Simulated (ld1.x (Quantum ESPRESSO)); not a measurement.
# Pseudopotential generation for Se: PAW, PBE

Task: generate the file, and judge it by its errors in other configurations, its logarithmic derivatives, its ghosts and its cutoff.

Program: ld1.x (Quantum ESPRESSO) 7.5. Reference atom: PBE, scalar-relativistic, spherical and spin-unpolarised. All values are calculated.

### Step 1. Settings

Typed settings, in words:

```
element                 : selenium (Se, Z = 34)
type                    : PAW
frozen core             : [Ne] 3s2
valence charge          : 22
reference configuration : 3p6 3d10 4s2 4p3 (charge +1)
partial waves           : 4s (bound): rcut 0.95, rcutus 1.35 bohr; 4s channel at 0.15 Ry: rcut 0.95, rcutus 1.35 bohr; 3p (bound): rcut 0.85, rcutus 0.90 bohr; 4p (bound): rcut 0.85, rcutus 0.90 bohr; 3d (bound): rcut 0.60, rcutus 0.65 bohr; 3d channel at -4.25 Ry: rcut 0.60, rcutus 0.65 bohr
local potential         : all-electron potential smoothed inside 0.90 bohr (lloc = -1)
core correction         : Bessel-smoothed model core inside 0.50 bohr
augmentation charge     : BG, radius 0.45 bohr
```

An earlier all-electron run gives the scale for the radii.

All-electron outer shells of the reference configuration (PBE, scalar-relativistic, ld1.x):

```tsv
shell	level (eV)	outermost node (bohr)	outermost maximum (bohr)
2p	-1424.18	–	0.13
3s	-224.02	0.24	0.50
3p	-163.48	0.21	0.50
3d	-63.61	–	0.45
4s	-26.86	0.70	1.49
4p	-15.41	0.74	1.75
```

### Step 2. The generation run

File Se.in:

```
 &input
   title='Se', zed=34., rel=1, dft='PBE', iswitch=3,
   config='[Ar] 3d10 4s2 4p3',
   nld=3, rlderiv=1.50, eminld=-14.0, emaxld=5.0, deld=0.04
 /
 &inputp
   pseudotype=3, lpaw=.true., tm=.true., lloc=-1, rcloc=0.90,
   nlcc=.true., new_core_ps=.true., rcore=0.50,
   which_augfun='BG', rmatch_augfun=0.45,
   file_pseudopw='Se.UPF', file_wfcaegen='ae.wfc', file_wfcncgen='nc.wfc', file_beta='beta', file_chi='chi', file_wfcusgen='us.wfc'
 /
6
4S  1  0   2.00   0.00  0.95  1.35  0.0
4S  1  0   0.00   0.15  0.95  1.35  0.0
3P  2  1   6.00   0.00  0.85  0.90  0.0
4P  3  1   3.00   0.00  0.85  0.90  0.0
3D  3  2  10.00   0.00  0.60  0.65  0.0
3D  3  2   0.00  -4.25  0.60  0.65  0.0
 &test
   configts(1)='3p6 3d10 4s2 4p3'
 /
```

Launch:

```
$ ld1.x < Se.in > Se.out
```

What the program wrote to Se.out (without the banner and most projector matrices):

```text
     Program LD1 v.7.5
     --------------------------- All-electron run ----------------------------

     Se
     scalar relativistic calculation

     atomic number is 34.00
     dft =PBE   lsd =0 sic =0 latt =0  beta=0.20 tr2=1.0E-14
     Exchange-correlation= PBE
                           (   1   4   3   4   0   0   0)
     mesh =1211 r(mesh) =  99.34906 a.u. xmin = -7.00 dx = 0.01250
     1 Ry =  13.60569312 eV, c = 137.03599908

     n l     nl                  e(Ry)          e(Ha)          e(eV)
     1 0     1S 1( 2.00)      -919.8926      -459.9463    -12515.7760
     2 0     2S 1( 2.00)      -118.9025       -59.4513     -1617.7511
     2 1     2P 1( 6.00)      -104.6751       -52.3375     -1424.1767
     3 0     3S 1( 2.00)       -16.4649        -8.2324      -224.0162
     3 1     3P 1( 6.00)       -12.0157        -6.0078      -163.4816
     3 2     3D 1(10.00)        -4.6752        -2.3376       -63.6095
     4 0     4S 1( 2.00)        -1.9741        -0.9870       -26.8586
     4 1     4P 1( 3.00)        -1.1324        -0.5662       -15.4065

     final scf error:  6.0E-15 reached in  42 iterations

     Etot =   -4859.133820 Ry,   -2429.566910 Ha,  -66111.883602 eV

     Ekin =    4958.464064 Ry,    2479.232032 Ha,   67463.340421 eV
     Encl =  -11689.664758 Ry,   -5844.832379 Ha, -159045.991409 eV
     Eh   =    2047.085726 Ry,    1023.542863 Ha,   27852.020187 eV
     Exc  =    -175.018853 Ry,     -87.509426 Ha,   -2381.252802 eV

     normalization and overlap integrals

     s(1S/1S) =  1.000000  <r> =   0.0441  <r2> =    0.0026  r(max) =   0.0287
     s(2S/2S) =  1.000000  <r> =   0.1959  <r2> =    0.0453  r(max) =   0.1651
     s(2P/2P) =  1.000000  <r> =   0.1711  <r2> =    0.0359  r(max) =   0.1318
     s(3S/3S) =  1.000000  <r> =   0.5740  <r2> =    0.3793  r(max) =   0.5021
     s(3P/3P) =  1.000000  <r> =   0.5895  <r2> =    0.4077  r(max) =   0.5021
     s(3D/3D) =  1.000000  <r> =   0.6299  <r2> =    0.4961  r(max) =   0.4544
     s(4S/4S) =  1.000000  <r> =   1.7448  <r2> =    3.4774  r(max) =   1.4898
     s(4P/4P) =  1.000000  <r> =   2.1203  <r2> =    5.2098  r(max) =   1.7527

     ------------------------ End of All-electron run ------------------------

     --------------------- Generating PAW atomic setup --------------------

      Generating local potential from pseudized AE potential:
      Matching radius rcloc =   0.9000

      Local pseudo, rcloc= 0.904 Estimated cut-off energy=    29.70 Ry

      Computing core charge for nlcc:

       r > 0.50 : true rho core
      Core charge pseudized with two Bessel functions
      Integrated core pseudo-charge :   2.84
      Wfc-us  4S rcutus= 1.348  Estimated cut-off energy=    23.39 Ry
      Wfc-us  4S rcutus= 1.348  Estimated cut-off energy=    26.19 Ry
      Wfc-us  3P rcutus= 0.904  Estimated cut-off energy=   102.41 Ry
      Wfc-us  4P rcutus= 0.904  Estimated cut-off energy=   189.09 Ry
      Wfc-us  3D rcutus= 0.653  Estimated cut-off energy=   267.55 Ry
      Wfc-us  3D rcutus= 0.653  Estimated cut-off energy=   269.03 Ry

     Required augmentation: BG   radius:    0.450000
     Message from routine us2paw:
     WARNING: using Bloechl style augmentation functions is not a good idea, as analytical overlap are not implemented in pwscf: use BESSEL or GAUSS instead.
     Message from routine us2paw:
     WARNING: using Bloechl style augmentation functions is not a good idea, as analytical overlap are not implemented in pwscf: use BESSEL or GAUSS instead.
     Message from routine us2paw:
     WARNING: using Bloechl style augmentation functions is not a good idea, as analytical overlap are not implemented in pwscf: use BESSEL or GAUSS instead.
     Message from routine us2paw:
     WARNING: using Bloechl style augmentation functions is not a good idea, as analytical overlap are not implemented in pwscf: use BESSEL or GAUSS instead.
     [... 1 repeated line left out ...]
     WARNING: using Bloechl style augmentation functions is not a good idea, as analytical overlap are not implemented in pwscf: use BESSEL or GAUSS instead.
     [... 1 repeated line left out ...]
     WARNING: using Bloechl style augmentation functions is not a good idea, as analytical overlap are not implemented in pwscf: use BESSEL or GAUSS instead.
     [... 1 repeated line left out ...]
     WARNING: using Bloechl style augmentation functions is not a good idea, as analytical overlap are not implemented in pwscf: use BESSEL or GAUSS instead.
     [... 1 repeated line left out ...]
     WARNING: using Bloechl style augmentation functions is not a good idea, as analytical overlap are not implemented in pwscf: use BESSEL or GAUSS instead.
     [... 1 repeated line left out ...]
     WARNING: using Bloechl style augmentation functions is not a good idea, as analytical overlap are not implemented in pwscf: use BESSEL or GAUSS instead.
     [... 1 repeated line left out ...]
     WARNING: using Bloechl style augmentation functions is not a good idea, as analytical overlap are not implemented in pwscf: use BESSEL or GAUSS instead.
     [... 1 repeated line left out ...]
     WARNING: using Bloechl style augmentation functions is not a good idea, as analytical overlap are not implemented in pwscf: use BESSEL or GAUSS instead.
     [... 1 repeated line left out ...]
     WARNING: using Bloechl style augmentation functions is not a good idea, as analytical overlap are not implemented in pwscf: use BESSEL or GAUSS instead.
     [... 1 repeated line left out ...]
     WARNING: using Bloechl style augmentation functions is not a good idea, as analytical overlap are not implemented in pwscf: use BESSEL or GAUSS instead.
     [... 1 repeated line left out ...]
     WARNING: using Bloechl style augmentation functions is not a good idea, as analytical overlap are not implemented in pwscf: use BESSEL or GAUSS instead.
     [... 1 repeated line left out ...]
     WARNING: using Bloechl style augmentation functions is not a good idea, as analytical overlap are not implemented in pwscf: use BESSEL or GAUSS instead.
     [... 1 repeated line left out ...]
     WARNING: using Bloechl style augmentation functions is not a good idea, as analytical overlap are not implemented in pwscf: use BESSEL or GAUSS instead.
     [... 1 repeated line left out ...]
     WARNING: using Bloechl style augmentation functions is not a good idea, as analytical overlap are not implemented in pwscf: use BESSEL or GAUSS instead.
     [... 1 repeated line left out ...]
     WARNING: using Bloechl style augmentation functions is not a good idea, as analytical overlap are not implemented in pwscf: use BESSEL or GAUSS instead.
     [... 1 repeated line left out ...]
     WARNING: using Bloechl style augmentation functions is not a good idea, as analytical overlap are not implemented in pwscf: use BESSEL or GAUSS instead.
     [... 1 repeated line left out ...]
     WARNING: using Bloechl style augmentation functions is not a good idea, as analytical overlap are not implemented in pwscf: use BESSEL or GAUSS instead.
     [... 1 repeated line left out ...]
     WARNING: using Bloechl style augmentation functions is not a good idea, as analytical overlap are not implemented in pwscf: use BESSEL or GAUSS instead.
     [... 1 repeated line left out ...]
     WARNING: using Bloechl style augmentation functions is not a good idea, as analytical overlap are not implemented in pwscf: use BESSEL or GAUSS instead.
     [... 1 repeated line left out ...]
     WARNING: using Bloechl style augmentation functions is not a good idea, as analytical overlap are not implemented in pwscf: use BESSEL or GAUSS instead.
     [... 1 repeated line left out ...]
     WARNING: using Bloechl style augmentation functions is not a good idea, as analytical overlap are not implemented in pwscf: use BESSEL or GAUSS instead.
     [... 1 repeated line left out ...]
     WARNING: using Bloechl style augmentation functions is not a good idea, as analytical overlap are not implemented in pwscf: use BESSEL or GAUSS instead.
     [... 1 repeated line left out ...]
     WARNING: using Bloechl style augmentation functions is not a good idea, as analytical overlap are not implemented in pwscf: use BESSEL or GAUSS instead.
     Gaussians generated with zeta:   152.797068

     Estimated PAW energy = -716.049830 Ryd

     The PAW screened D coefficients
     1.37933     1.52445     0.00000     0.00000     0.00000     0.00000
     1.52445     1.68208     0.00000     0.00000     0.00000     0.00000
     0.00000     0.00000    -4.49074    -0.06910     0.00000     0.00000
     0.00000     0.00000    -0.06910    -0.49353     0.00000     0.00000
     0.00000     0.00000     0.00000     0.00000   -10.17428    -6.49776
     0.00000     0.00000     0.00000     0.00000    -6.49776    -4.14980

     The PAW descreened D coefficients (US)
     0.27938    -0.07214     0.00000     0.00000     0.00000     0.00000
    -0.07214    -0.43431     0.00000     0.00000     0.00000     0.00000
     0.00000     0.00000     5.21482    -4.56703     0.00000     0.00000
     0.00000     0.00000    -4.56703    -4.60868     0.00000     0.00000
     0.00000     0.00000     0.00000     0.00000    -0.48860    -0.23677
     0.00000     0.00000     0.00000     0.00000    -0.23677    -0.10283

     ------------------- End of pseudopotential generation -------------------

     [... the all-electron block is printed once more ...]


     Computing logarithmic derivative in   1.49917
     Computing logarithmic derivative in   1.49917
     Computing the partial wave expansion
     R is outside the sphere for l=    0 j= 0.00
     R is outside the sphere for l=    0 j= 0.00
     R is outside the sphere for l=    1 j= 0.00
     R is outside the sphere for l=    1 j= 0.00
     R is outside the sphere for l=    2 j= 0.00
     R is outside the sphere for l=    2 j= 0.00

     ---------------------- Testing the pseudopotential ----------------------

     Se
     scalar relativistic calculation

     atomic number is 34.00   valence charge is 22.00
     dft = SLA  PW   PBX  PBC   lsd =0 sic =0 latt =0  beta=0.20 tr2=1.0E-14
     mesh =1211 r(mesh) =  99.34906 xmin = -7.00 dx = 0.01250

     n l     nl             e AE (Ry)        e PS (Ry)    De AE-PS (Ry)
     2 1     3P   1( 6.00)      -12.01567      -12.02135        0.00567  !
     3 2     3D   1(10.00)       -4.67522       -4.68134        0.00612  !
     1 0     4S   1( 2.00)       -1.97407       -1.97478        0.00071
     3 1     4P   1( 3.00)       -1.13236       -1.13285        0.00049

     eps = 8.9E-15  iter = 19

     Etot =   -4859.133820 Ry,   -2429.566910 Ha,  -66111.883602 eV
     Etotps =  -716.142971 Ry,    -358.071486 Ha,   -9743.621496 eV

     Ekin =     706.795005 Ry,     353.397503 Ha,    9616.435945 eV
     Encl =   -1735.343986 Ry,    -867.671993 Ha,  -23610.557742 eV
     Ehrt =     487.415451 Ry,     243.707725 Ha,    6631.625050 eV
     Ecxc =    -175.009441 Ry,     -87.504721 Ha,   -2381.124749 eV
     (Ecc =      -5.756699 Ry,      -2.878349 Ha,     -78.323880 eV)

     ---------------------- End of pseudopotential test ----------------------
```

Wall time 2.6 s (1 thread of Neoverse-V1, shared host). (Generation and the later configuration tests together.)

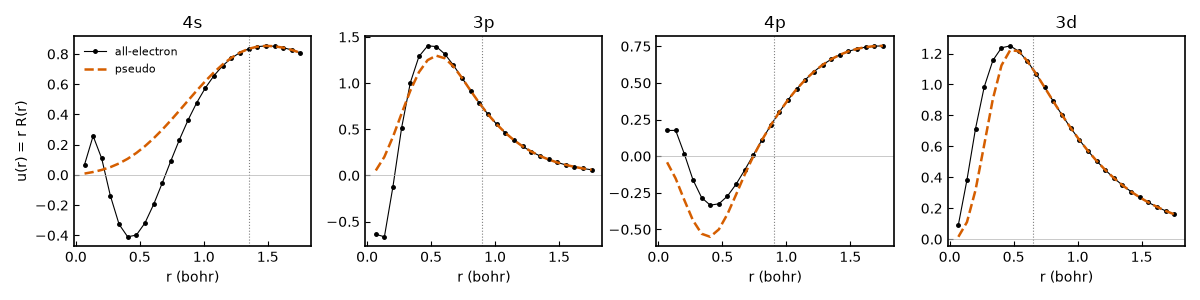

All-electron and pseudo partial waves (4s, 3p, 4p, 3d), with the matching radii dotted. The curves join 26 sampled radii, too few to resolve the innermost nodes.

(Part 1 of 2 ends here.)
